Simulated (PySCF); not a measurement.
# Excited-state calculation of C5H6F (charge +1)

The run: excited-state calculation of C5H6F, charge +1, SMILES CCc1c[c+]1F. Method and program: TDA PBE0/STO-3G, vertical, gas phase, core orbitals frozen in the response (PySCF 2.14.0).

The geometry comes from this level: GFN2-xTB. It belongs to a series of runs on one base structure; here: PBE0/STO-3G; 3 states, TDA; damp 0.2; aux def2-universal-jkfit.

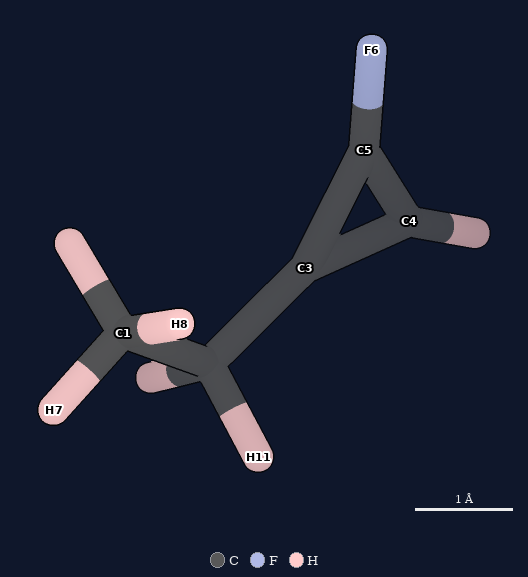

**Figure 1.** The input geometry (stick view, seen at a tilt; atoms are numbered from 1 in the order of the input).

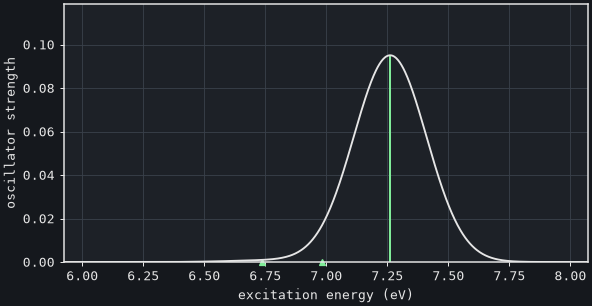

**Figure 2.** Computed excitations as sticks (degenerate states added up, dark ones marked on the axis), with a Gaussian envelope of 0.35 eV full width at half maximum, scaled to the tallest. Of the 3 states the lowest lies at 6.74 eV (f = 0.001); the strongest line is at 7.26 eV, or 171 nm (f = 0.095).

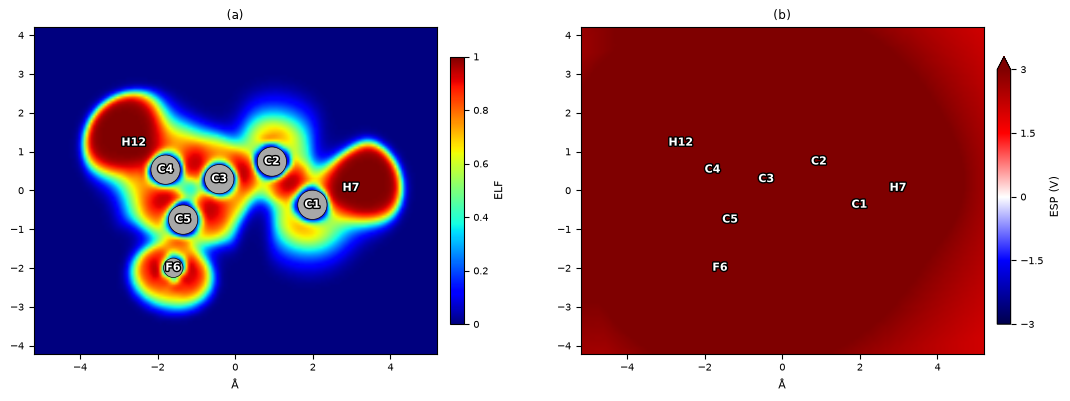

**Figure 3.** (a) electron localisation function; (b) molecular electrostatic potential on the plane of atoms C4, C5 and F6. Grey discs, where drawn, cover atomic cores. Atoms in the plane: C, F and H. C–H (1.07 Å): the ELF climbs to about 1 towards the hydrogen, as it does in any bond to H; a covalent bond by its length. C–C (1.41 Å): the ELF peaks at about 0.80 between the atoms, as expected for localised, shared-pair bonding. C–C (1.53 Å): the ELF peaks at about 0.95 between the atoms, which marks localised, shared-pair bonding. The potential has no marked negative region in this plane.

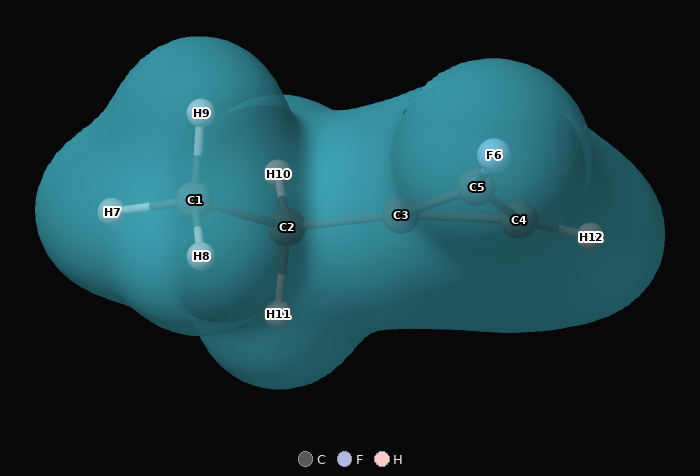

**Figure 4.** Isosurface of the electron density at 0.05 e/Å³ (cyan), seen from the side. At this value the surface is in one piece. On the grid the lowest density along these lines, outside the cores, is 1.9 e/Å³ (C–F, 1.27 Å), 1.9 e/Å³ (C–C, 1.36 Å), 1.8 e/Å³ (C–H, 1.07 Å) and 1.8 e/Å³ (C–C, 1.41 Å).

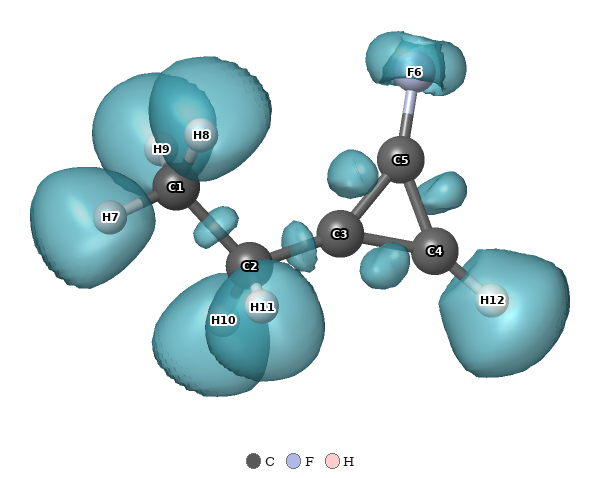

**Figure 5.** Isosurface of the ELF at 0.85 (cyan), seen at a tilt. Only the valence region is drawn (cores and ρ < 0.01 e/Å³ removed). Along the contacts the grid gives the following. C–F (1.27 Å): the ELF peaks at about 0.80 between the atoms (a polar covalent bond).

The input and output of the run follow.

Input file
```
{"job": {"kind": "uv", "xc": "PBE0", "basis": "STO-3G", "nstates": 3, "ntriplets": 2, "tda": true, "scf": {"damp": 0.2, "aux": "def2-universal-jkfit"}}, "charge": 1, "multiplicity": 1}
C     -1.579326     0.624832     0.024710
C     -0.685337    -0.610248     0.073112
C      0.716027    -0.337189    -0.009274
C      2.057309    -0.755048    -0.036630
C      1.769433     0.576109    -0.127154
F      2.175229     1.770462    -0.238142
H     -2.619855     0.323077     0.093583
H     -1.367333     1.295356     0.852881
H     -1.447225     1.169024    -0.906419
H     -0.935964    -1.315823    -0.734063
H     -0.861408    -1.195893     0.988427
H      2.779649    -1.545344    -0.007060
```

The first line tells a small driver script what to run in PySCF; the rest is the geometry in Å.

Run as:
```bash
OMP_NUM_THREADS=1 python <driver script> task.json out
```

Output
```
damping 0.20 in the first 6 cycles
final grid: 99880 points
cycle   1  E = -289.4999805169  dE =  1.416e+00  |g| = 4.462e-01  |ddm| = 4.578e+00
cycle   2  E = -289.5221289094  dE = -2.215e-02  |g| = 4.163e-01  |ddm| = 1.078e+00
cycle   3  E = -289.5412348140  dE = -1.911e-02  |g| = 2.950e-01  |ddm| = 8.737e-01
cycle   4  E = -289.5448781515  dE = -3.643e-03  |g| = 2.938e-01  |ddm| = 7.575e-01
cycle   5  E = -289.5520390078  dE = -7.161e-03  |g| = 2.319e-01  |ddm| = 6.856e-01
cycle   6  E = -289.5205238099  dE =  3.152e-02  |g| = 4.073e-01  |ddm| = 8.351e-01
cycle   7  E = -289.4964481143  dE =  2.408e-02  |g| = 4.502e-01  |ddm| = 1.160e+00
cycle   8  E = -289.5696138093  dE = -7.317e-02  |g| = 6.115e-02  |ddm| = 6.938e-01
cycle   9  E = -289.5706634731  dE = -1.050e-03  |g| = 1.533e-02  |ddm| = 9.159e-02
cycle  10  E = -289.5707339173  dE = -7.044e-05  |g| = 3.120e-03  |ddm| = 2.050e-02
cycle  11  E = -289.5707366430  dE = -2.726e-06  |g| = 8.675e-04  |ddm| = 4.181e-03
cycle  12  E = -289.5707368531  dE = -2.101e-07  |g| = 2.349e-04  |ddm| = 1.032e-03
cycle  13  E = -289.5707368701  dE = -1.702e-08  |g| = 4.513e-05  |ddm| = 2.905e-04
cycle  14  E = -289.5707368708  dE = -6.560e-10  |g| = 2.974e-06  |ddm| = 6.491e-05
converged SCF energy = -289.5707368708

Static polarisability (au): isotropic 27.699, principal 14.722 29.624 38.753

Singlet excitations
state   eV       nm        f      main configurations
  1   6.7350    184.1   0.00065   H-1->L 0.80, H-2->L 0.13
  2   6.9831    177.5   0.00050   H-1->L+1 0.62, H-3->L+1 0.17, H-2->L+1 0.15
  3   7.2616    170.7   0.09508   H->L 0.94

Triplet excitations (Tamm-Dancoff, eV): 5.8728 6.2854
```

Results in brief

| quantity | value |
| --- | --- |
| outcome | converged |
| total energy | −289.570737 hartree |
| HOMO | −14.02 eV |
| LUMO | −5.85 eV |
| mean polarisability | 27.70 a.u. |
| lowest singlet excitation | 6.74 eV |
| hardware | 1 CPU thread, shared host |
| wall time | 5.7 s |
| peak memory | 0.56 GiB |

Notes

Settings chosen away from the usual ones: PBE0/STO-3G; 3 states, TDA; damp 0.2; aux def2-universal-jkfit.

Hardware used: one thread of Arm Neoverse V1. The machine was shared with other jobs.
